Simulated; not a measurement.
# The gap of CaTiN2 (Pmmn): a ladder of methods and an error budget, part 2 of 3

The study climbs from cheap functionals to G0W0 on CaTiN2 (Pmmn) and then asks what each convergence step is worth.

Density functionals, hybrids, G0W0, plane waves, PAW. Known limits of the many-body steps: not at the basis limit; coarse k mesh.

So far. Step 4 (HSE06): The gap stands +0.76 eV against r2SCAN. Step 5 (PBE0): The gap stands +1.46 eV against r2SCAN.

In doubt: masses and optical values from hybrid runs of this build are listed as unsure (step 10), which bears on the screening that GW takes from such a start.

### Step 6. Dielectric tensor

ε∞ sets how strongly the crystal screens. Perturbation theory gives it with local fields and without a sum over empty bands.

This step: dielectric response by perturbation theory, r2SCAN, plane waves, PAW.

File input.yaml:

```yaml
crystal:
  lattice:
    - [3.6131, 0.0, 0.0]
    - [0.0, 3.9365, 0.0]
    - [0.0, 0.0, 7.5421]
  atoms:
    - { symbol: Ca, position: [0.0, 0.5, 0.8496394539] }
    - { symbol: Ca, position: [0.5, 0.0, 0.1503605461] }
    - { symbol: Ti, position: [0.0, 0.5, 0.407547735] }
    - { symbol: Ti, position: [0.5, 0.0, 0.592452265] }
    - { symbol: "N", position: [0.5, 0.5, 0.5283250645] }
    - { symbol: "N", position: [0.0, 0.0, 0.4716749355] }
    - { symbol: "N", position: [0.0, 0.5, 0.1641950872] }
    - { symbol: "N", position: [0.5, 0.0, 0.8358049128] }
kpoints:
  mp_grid: { grid: [6, 6, 4] }
hamiltonian:
  xc: r2scan
scf:
  occupations: { method: fixed }
dielectric: {}
```

Command:

```
dft run input.yaml --threads 3 --pin off --max-ram 64512MiB --backend cuda --events-out ev --progress --plain --runs-dir out --devices 1 --max-vram 24GiB  # rebuilt from the run's record
```

Numbers of over 12 decimals in the logs are rounded to 6 here.

Output:

```text
GPUs: using 1 of 1 available (devices: 1).
[...]
GPU FFT provider: cuFFT
GPU libraries: cuBLAS 13.8.2, cuFFT 12.4.0, cuSOLVER 12.3.4
Crystal: 8 atoms, lattice volume = 107.271 Å³
Basis set: ecut = 500 eV, 2729 PW (Γ), exchange–correlation on 120×120×240 points (64 copies of the dense FFT grid, shifted against one another)
Bands: 40, of which v1, the nominal top of the filled ones, is band 32 counted from 1 (31 counted from 0)
Symmetry: 8 space group operations
k-points: 76 of 144 (irreducible under 1 space group operation, time reversal used)
[...]
GPU buffer pool allocated for 54000 grid points (all kernels)
GPU transforms: local potential: pruned to the plane-wave sphere, on 27×30×60; band sums: pruned to the plane-wave sphere, on 30×30×60
[...]
SCF iter   1: F=—  HF=-10204.295925 eV  |F-HF|=—  |Δ(HF+E_count)|=         —  Δρ=1.74e-2  dr2=4.24e-1  dr2_τ=4.80e-1  ethr=1.77e-3  ⟨swp⟩=4.1  Hψ=11605  notcnv=0  defer=408
[...]
SCF iter  11: F=-10204.486741 eV  HF=-10204.486741 eV  |F-HF|=1.82e-12  |Δ(HF+E_count)|=  5.82e-11  Δρ=8.10e-8  dr2=6.82e-12  dr2_τ=7.27e-13  ethr=1.00e-12  ⟨swp⟩=10.0  Hψ=12385  notcnv=0
SCF 1 converged in 11 iterations: F = -10204.486741 eV  dr2 = 6.82e-12
[...]
the response reads at least the filled bands of the reference SCF and the lowest empty band at each k-point, and that SCF's band table does not vouch for those bands. The notice of the band table in this run's record says why
[...]
SCF converged after 11 iterations
Free energy (F): -10204.486741 eV
[...]
Internal energy: -10204.486741 eV  (E = F + TS)
E sigma→0 (E₀):  -10204.486741 eV
Fermi energy:    9.811308 eV
[...]
--- Band table (eV; the first three rows and the last of 76) ---
  k-point 0: bands = [... 28 lower, 8.5655, 9.0878, 9.6914, 9.8113, 10.8858, 12.6399, 13.1588, 13.4756, ... 4 higher]
  k-point 1: bands = [... 28 lower, 8.6502, 9.1225, 9.6688, 9.6975, 10.8875, 12.7833, 13.0972, 13.1505, ... 4 higher]
  k-point 2: bands = [... 28 lower, 8.7125, 9.1788, 9.5648, 9.6438, 10.8892, 12.8992, 12.9959, 13.1423, ... 4 higher]
  k-point 75: bands = [... 28 lower, 8.1636, 8.1636, 8.8883, 8.8883, 12.5778, 12.5778, 12.6509, 12.6509, ... 4 higher]
--- Dielectric response (ions clamped): 3 representative field directions + reference, inside a basis on a mesh of 2048 k-points (Σ response iterations 21) ---
  ε∞ (high-frequency dielectric tensor):
        7.452780     0.000000     0.000000
        0.000000     8.182582     0.000000
        0.000000     0.000000     6.990282
  Born effective charges Z* (e; rows j = field, columns β = displacement):
    site 0:
         2.29672    0.00000    0.00000
         0.00000    2.33320    0.00000
         0.00000    0.00000    2.99121
    site 1:
         2.29672    0.00000   -0.00000
         0.00000    2.33320    0.00000
[...]
site 2:
[...]
site 3:
[...]
site 4:
[...]
site 5:
[...]
site 6:
[...]
0.00000    0.00000   -4.74770
    site 7:
        -1.96692    0.00000    0.00000
         0.00000   -2.28058    0.00000
         0.00000    0.00000   -4.74770
  Z* charge neutrality: 1.725e-2 e pre-enforcement
  solved inside a basis spanned on kpoints, on 16×16×8 k-points: ε∞ is read to err by 4.6e-2, Z* by 3.0e-2 e (field_mesh: kpoints solves on kpoints); Z* is corrected for what the basis lacks
```

Wall time 2 min (1 × NVIDIA H100 80GB HBM3 (shared by 3 runs) with 3 threads of AMD EPYC 7R13 (Zen 3), shared host); peak memory 5.7 GiB.

Numbers from this step:

```yaml
stated_error_of_eps_infinity: 0.046
```

One over ε∞ averages 0.13, under the quarter of exact exchange in PBE0, which by this rule of thumb may open the gap too far.

High-frequency dielectric tensor:

```
7.45 0.00 0.00
0.00 8.18 0.00
0.00 0.00 6.99
```

### Step 7. G0W0, 4×4×2 mesh, 113 empty bands, screening to 60 eV

Now the one-shot GW correction: screening in the RPA, then the self-energy of the levels asked for.

This step: G0W0 on r2SCAN, plane waves, PAW.

input.yaml, as its differences from that of step 6:

```diff
@@ -15,3 +15,3 @@
 kpoints:
-  mp_grid: { grid: [6, 6, 4] }
+  mp_grid: { grid: [4, 4, 2] }
 hamiltonian:
@@ -20,2 +20,7 @@
   occupations: { method: fixed }
-dielectric: {}
+gw:
+  n_empty_bands: 113
+  ecut_chi: 60
+  qp_bands: [v2, c2]
+  qp_kpoints: band_edges
+  screening: { model: contour_deformation }
```

Output:

```text
GPUs: using 1 of 1 available (devices: 1).
[...]
GPU FFT provider: cuFFT
GPU libraries: cuBLAS 13.8.2, cuFFT 12.4.0, cuSOLVER 12.3.4
Crystal: 8 atoms, lattice volume = 107.271 Å³
Basis set: ecut = 500 eV, 2729 PW (Γ), exchange–correlation on 108×120×240 points (64 copies of the dense FFT grid, shifted against one another)
Bands: 40, of which v1, the nominal top of the filled ones, is band 32 counted from 1 (31 counted from 0)
[...]
16    34     12.1831    -9.3274    -4.7898   -15.0850  0.7563    13.2473    13.1509  root ?
    17    31      8.8923   -18.8546     3.0389   -16.0304  0.7329     9.1055     9.1070  root
    17    32      8.8923   -18.8546     3.0389   -16.0304  0.7329     9.1055     9.1070  root
    17    33     12.5777   -12.0825    -5.3813   -18.4692  0.7295    13.7093    13.5830  root ?
    17    34     12.5777   -12.0825    -5.3813   -18.4692  0.7295    13.7093    13.5830  root ?
[key lines of the parts left out:]
SCF converged after 8 iterations
Free energy (F): -10204.471905 eV
Fermi energy:    9.816229 eV
```

Wall time 6.2 s (1 × NVIDIA H100 80GB HBM3 (shared by 3 runs) with 3 threads); peak memory 1.4 GiB.

This step gave:

| Item | Value |
| --- | --- |
| bands summed | 145 |
| RPA ε∞ on this mesh (eigenvalues) | 6.789, 9.348, 10.64 |
| plane waves in the screening matrix | 117 |
| G0W0 gap on the mesh | 1.734 eV |
| k of the valence top | 0, 0, 0 |
| k of the conduction bottom | 0, 0, 0 |
| starting gap on the mesh | 1.070 eV |
| least direct G0W0 gap on the computed points | 1.734 eV |

The gap on the mesh goes from 1.07 eV to 1.73 eV, a correction of +0.66 eV, though a band edge has moved to another state.

### Step 8. G0W0, 4×4×2 mesh, 320 empty bands, screening to 120 eV

Bands and screening cutoff are moved together, since each hides the error of the other.

input.yaml, as its differences from that of step 7:

```diff
@@ -21,4 +21,4 @@
 gw:
-  n_empty_bands: 113
-  ecut_chi: 60
+  n_empty_bands: 320
+  ecut_chi: 120
   qp_bands: [v2, c2]
```

Output:

```text
GPUs: using 1 of 1 available (devices: 1).
[...]
GPU FFT provider: cuFFT
GPU libraries: cuBLAS 13.8.2, cuFFT 12.4.0, cuSOLVER 12.3.4
Crystal: 8 atoms, lattice volume = 107.271 Å³
Basis set: ecut = 500 eV, 2729 PW (Γ), exchange–correlation on 108×120×240 points (64 copies of the dense FFT grid, shifted against one another)
Bands: 40, of which v1, the nominal top of the filled ones, is band 32 counted from 1 (31 counted from 0)
[...]
1    34     12.8994   -10.5955    -5.3914   -16.7915  0.7350    13.7503    13.7039  root
[...]
17    31      8.8923   -18.8546     2.6937   -16.0304  0.7260     8.7612     8.7618  root
    17    32      8.8923   -18.8546     2.6937   -16.0304  0.7260     8.7612     8.7618  root
    17    33     12.5777   -12.0825    -5.6946   -18.4692  0.7235    13.2983    13.2697  root
    17    34     12.5777   -12.0825    -5.6946   -18.4692  0.7235    13.2983    13.2697  root
[key lines of the parts left out:]
SCF converged after 8 iterations
Free energy (F): -10204.471905 eV
Fermi energy:    9.816229 eV
```

It took 16 s on 1 × NVIDIA H100 80GB HBM3 (shared by 3 runs) with 3 threads; peak memory 1.8 GiB; 30 s of CPU time.

This step gave:

```yaml
bands_summed: 352
rpa_eps_infinity_on_this_mesh_eigenvalues: 6.671, 9.242, 10.57
plane_waves_in_the_screening_matrix: 325
g0w0_gap_on_the_mesh: 1.789 eV
k_of_the_valence_top: 0, 0, 0
k_of_the_conduction_bottom: 0, 0, 0
starting_gap_on_the_mesh: 1.070 eV
least_direct_g0w0_gap_on_the_computed_points: 1.789 eV
```

Against the run with 4×4×2 mesh, 113 empty bands, screening to 60 eV, the gap moves by +0.06 eV.

### Step 9. G0W0, 4×4×2 mesh, 688 empty bands, screening to 200 eV

input.yaml, as its differences from that of step 8:

```diff
@@ -21,4 +21,4 @@
 gw:
-  n_empty_bands: 320
-  ecut_chi: 120
+  n_empty_bands: 688
+  ecut_chi: 200.0
   qp_bands: [v2, c2]
```

Output:

```text
GPUs: using 1 of 1 available (devices: 1).
[...]
GPU FFT provider: cuFFT
GPU libraries: cuBLAS 13.8.2, cuFFT 12.4.0, cuSOLVER 12.3.4
Crystal: 8 atoms, lattice volume = 107.271 Å³
Basis set: ecut = 500 eV, 2729 PW (Γ), exchange–correlation on 108×120×240 points (64 copies of the dense FFT grid, shifted against one another)
Bands: 40, of which v1, the nominal top of the filled ones, is band 32 counted from 1 (31 counted from 0)
Symmetry: 8 space group operations
[...]
k-points: 18 of 32
[...]
GPU buffer pool allocated for 48600 grid points (all kernels)
[...]
SCF iter   1: F=—  HF=-10204.283318 eV  |F-HF|=—  |Δ(HF+E_count)|=         —  Δρ=1.77e-2  dr2=4.40e-1  dr2_τ=4.84e-1  ethr=1.77e-3  ⟨swp⟩=4.5  Hψ=2767  notcnv=0  defer=84
[...]
SCF iter   8: F=-10204.471905 eV  HF=-10204.471905 eV  |F-HF|=8.87e-9  |Δ(HF+E_count)|=   2.52e-7  Δρ=7.93e-6  dr2=7.50e-8  dr2_τ=5.11e-9  ethr=1.56e-10  ⟨swp⟩=9.1  Hψ=3385  notcnv=0
SCF 1 converged in 8 iterations: F = -10204.471905 eV  dr2 = 7.50e-8
[...]
G₀W₀ screening: q 1/18
[... further progress lines ...]
SCF converged after 8 iterations
Free energy (F): -10204.471905 eV
[...]
Internal energy: -10204.471905 eV  (E = F + TS)
E sigma→0 (E₀):  -10204.471905 eV
Fermi energy:    9.816229 eV
[...]
--- Band table (eV; the first three rows and the last of 18) ---
  k-point 0: bands = [... 28 lower, 8.5694, 9.0922, 9.6967, 9.8162, 10.8859, 12.6396, 13.1580, 13.4750, ... 4 higher]
  k-point 1: bands = [... 28 lower, 8.7165, 9.1831, 9.5695, 9.6489, 10.8894, 12.8994, 12.9953, 13.1415, ... 4 higher]
  k-point 2: bands = [... 28 lower, 8.3184, 8.7778, 8.8628, 9.1284, 12.0930, 12.7317, 12.9261, 13.1162, ... 4 higher]
  k-point 17: bands = [... 28 lower, 8.1668, 8.1668, 8.8923, 8.8923, 12.5777, 12.5777, 12.6510, 12.6510, ... 4 higher]
[...]
0    31      9.6967   -21.5444     2.3611   -19.0732  0.7265     9.5863     9.5867  root
     0    32      9.8162   -20.2238     2.4062   -17.5738  0.7241     9.5701     9.5723  root
     0    33     10.8859   -12.2472    -6.2489   -19.0976  0.7258    11.5061    11.4874  root
     0    34     12.6396    -6.2957    -4.7534   -11.6326  0.7763    13.2408    13.2231  root
     1    31      9.5695   -19.9662     2.4751   -17.2262  0.7231     9.3018     9.3045  root
     1    32      9.6489   -21.4455     2.2841   -19.0659  0.7264     9.5531     9.5534  root
     1    33     10.8894   -12.2536    -6.2580   -19.1135  0.7256    11.5099    11.4912  root
     1    34     12.8994   -10.5955    -5.5420   -16.7915  0.7328    13.5784    13.5534  root
     3    31      8.8971   -19.4657     2.6202   -16.5154  0.7162     8.5623     8.5670  root
     3    32      8.9844   -19.3458     2.4170   -16.6365  0.7178     8.6885     8.6921  root
     3    33     12.0837   -13.0516    -6.6667   -20.3792  0.7055    12.7715    12.7445  root
     3    34     12.2491   -10.6025    -5.6259   -16.8643  0.7400    12.9074    12.8851  root
     8    31      8.6292   -19.9150     2.5213   -17.1172  0.7162     8.3496     8.3528  root
     8    32      9.2404   -20.6760     2.3775   -18.1356  0.7212     9.0766     9.0775  root
     8    33     12.1903   -12.4800    -6.1650   -19.2809  0.7165    12.8492    12.8263  root
     8    34     12.5870   -10.1617    -5.5710   -16.3685  0.7386    13.2459    13.2228  root
     9    31      8.4147   -19.3725     2.7277   -16.2538  0.7148     8.0167     8.0238  root
     9    32      9.1559   -20.6975     2.4667   -18.0636  0.7227     8.9878     8.9888  root
     9    33     11.9041   -11.6055    -5.7889   -18.0311  0.7308    12.5630    12.5407  root
     9    34     12.9422   -12.3416    -6.7241   -19.7671  0.7055    13.6755    13.6435  root
    12    31      8.1161   -21.9041     2.9366   -18.7526  0.7062     7.8993     7.9012  root
    12    32      8.1161   -21.9041     2.9366   -18.7526  0.7062     7.8993     7.9012  root
    12    33     12.3338   -11.7839    -5.4811   -17.9017  0.7342    12.9926    12.9704  root
    12    34     12.3338   -11.7839    -5.4811   -17.9017  0.7342    12.9926    12.9704  root
[...]
16    31      9.3750   -19.9354     2.4225   -17.2631  0.7217     9.1229     9.1253  root
    16    32      9.3750   -19.9354     2.4225   -17.2631  0.7217     9.1229     9.1253  root
    16    33     12.1831    -9.3274    -5.1672   -15.0850  0.7504    12.7916    12.7735  root
    16    34     12.1831    -9.3274    -5.1672   -15.0850  0.7504    12.7916    12.7735  root
    17    31      8.8923   -18.8546     2.5035   -16.0304  0.7233     8.5673     8.5716  root
    17    32      8.8923   -18.8546     2.5035   -16.0304  0.7233     8.5673     8.5716  root
    17    33     12.5777   -12.0825    -5.8713   -18.4692  0.7211    13.1063    13.0931  root
    17    34     12.5777   -12.0825    -5.8713   -18.4692  0.7211    13.1063    13.0931  root
```

Elapsed: 21 s, on 1 × NVIDIA H100 80GB HBM3 (shared by 3 runs) with 3 threads; peak memory 3.1 GiB; 42 s of CPU time.

This step gave:

```
bands summed                                 : 720
RPA ε∞ on this mesh (eigenvalues)            : 6.655, 9.225, 10.55
plane waves in the screening matrix          : 693
q-points in the mesh                         : 32
G0W0 gap on the mesh                         : 1.901 eV
k of the valence top                         : 0, 0, 0
k of the conduction bottom                   : 0, 0, 0
starting gap on the mesh                     : 1.070 eV
Z at the valence top                         : 0.7265
Z at the conduction bottom                   : 0.7258
least direct G0W0 gap on the computed points : 1.901 eV
```

Against the run with 4×4×2 mesh, 320 empty bands, screening to 120 eV, the gap moves by +0.11 eV.

Limits: finite bands, cutoff and mesh; coarse k mesh. v1 is the top filled band, c1 the lowest empty one. The levels before and after the correction (eV, zero at the valence-band top of each column):

|  | conduction bottom | valence top |
| --- | --- | --- |
| Kohn-Sham | 1.07 | 0.00 |
| G0W0 | 1.90 | 0.00 |

|  | level | occupation | energy (eV) |
| --- | --- | --- | --- |
| Kohn-Sham | Γ v2 | 2 | -0.119 |
| Kohn-Sham | Γ v1 | 2 | 0.000 |
| Kohn-Sham | Γ c1 | 0 | 1.070 |
| Kohn-Sham | Γ c2 | 0 | 2.823 |
| G0W0 | Γ v2 | 2 | 0.000 |
| G0W0 | Γ v1 | 2 | -0.014 |
| G0W0 | Γ c1 | 0 | 1.901 |
| G0W0 | Γ c2 | 0 | 3.636 |

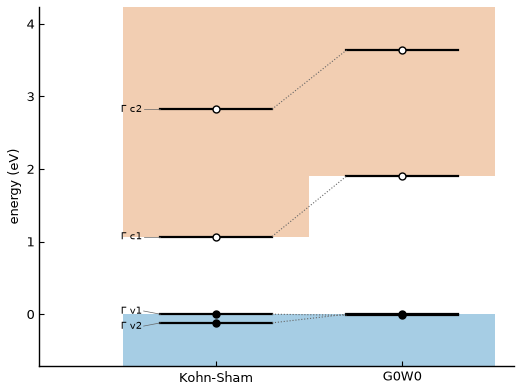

Levels before and after the correction. Shaded: valence and conduction bands. Filled marks are occupied levels, open marks empty ones.

The parts of the quasiparticle energy at the two band edges (eV; QP = start + Σx + Σc − Vxc):

| run | edge | start | Σx | Σc | Vxc | Z | QP |
| --- | --- | --- | --- | --- | --- | --- | --- |
| 145 bands | valence top | 9.70 | -21.54 | 3.09 | -19.07 | 0.74 | 10.32 |
| 145 bands | conduction bottom | 10.89 | -12.25 | -5.69 | -19.10 | 0.73 | 12.05 |
| 352 bands | valence top | 9.70 | -21.54 | 2.63 | -19.07 | 0.73 | 9.85 |
| 352 bands | conduction bottom | 10.89 | -12.25 | -6.09 | -19.10 | 0.73 | 11.64 |
| 720 bands | valence top | 9.70 | -21.54 | 2.36 | -19.07 | 0.73 | 9.59 |
| 720 bands | conduction bottom | 10.89 | -12.25 | -6.25 | -19.10 | 0.73 | 11.49 |

 Where G0W0 reorders the edges (145 bands, 352 bands and 720 bands), the two states listed lie further apart at the start than the starting gap.

### Step 10. G0W0@HSE06, 4×4×2 mesh, 320 empty bands, screening to 120 eV

One-shot GW remembers its start. Another functional's orbitals and levels show by how much. Bands and cutoff differ from the step before, so it is read against an earlier run that matches them.

This step: G0W0 on HSE06, plane waves, PAW.

input.yaml, as its differences from that of step 9:

```diff
@@ -17,3 +17,3 @@
 hamiltonian:
-  xc: r2scan
+  xc: hse06
 scf:
@@ -21,4 +21,4 @@
 gw:
-  n_empty_bands: 688
-  ecut_chi: 200.0
+  n_empty_bands: 320
+  ecut_chi: 120
   qp_bands: [v2, c2]
```

Output:

```text
GPUs: using 1 of 1 available (devices: 1).
[...]
GPU FFT provider: cuFFT
GPU libraries: cuBLAS 13.8.2, cuFFT 12.4.0, cuSOLVER 12.3.4
Crystal: 8 atoms, lattice volume = 107.271 Å³
Basis set: ecut = 420 eV, 2097 PW (Γ)
Bands: 40, of which v1, the nominal top of the filled ones, is band 32 counted from 1 (31 counted from 0)
Symmetry: 8 space group operations
[...]
k-points: 18 of 32
[...]
1    33     11.2561   -11.6996    -5.7170   -17.8605  0.7683    11.7034    11.7000  root
     1    34     13.3122   -10.0056    -5.0542   -15.5924  0.7759    13.8502    13.8448  root
[...]
17    31      8.4396   -18.9417     2.5223   -16.5016  0.7635     8.5216     8.5217  root
    17    32      8.4396   -18.9417     2.5223   -16.5016  0.7635     8.5216     8.5217  root
    17    33     12.9071   -11.4726    -5.1923   -17.0666  0.7678    13.3117    13.3087  root
    17    34     12.9071   -11.4726    -5.1923   -17.0666  0.7678    13.3117    13.3087  root
[key lines of the parts left out:]
Free energy (F): -10180.616655 eV
Fermi energy:    9.421185 eV
```

Wall time 35 s (1 × NVIDIA H100 80GB HBM3 (shared by 3 runs) with 3 threads); peak memory 1.9 GiB; 52 s of CPU time.

Numbers from this step:

```yaml
bands_summed: 352
rpa_eps_infinity_on_this_mesh_eigenvalues: 5.605, 6.379, 6.410
plane_waves_in_the_screening_matrix: 325
g0w0_gap_on_the_mesh: 2.114 eV
k_of_the_valence_top: 0, 0, 0
k_of_the_conduction_bottom: 0, 0, 0
starting_gap_on_the_mesh: 1.831 eV
least_direct_g0w0_gap_on_the_computed_points: 2.114 eV
```

Against the run with 4×4×2 mesh, 320 empty bands, screening to 120 eV on r2SCAN, the gap moves by +0.32 eV, while the start moved by +0.76 eV.

(Part 2 of 3 ends here.)

[Paths, hosts, dates, memory and timing lines, banners, echoed tables and standing remarks are left out of the program output.]

[Logs are printed without paths, hosts, clocks, repeated set-up lines and the standing remarks that a program may print on its own settings, such as how far it seeks lower states.]

[Runs of the session that timed out or met a known fault of the program may be left out.]

[Cells called generated may have been cut or substituted from an entry of the Crystallography Open Database or the Materials Project.]

[Hosts, paths, dates, database ids (printed as entryN), source tags and the programs' standing remarks are cut or masked in the printed files.]
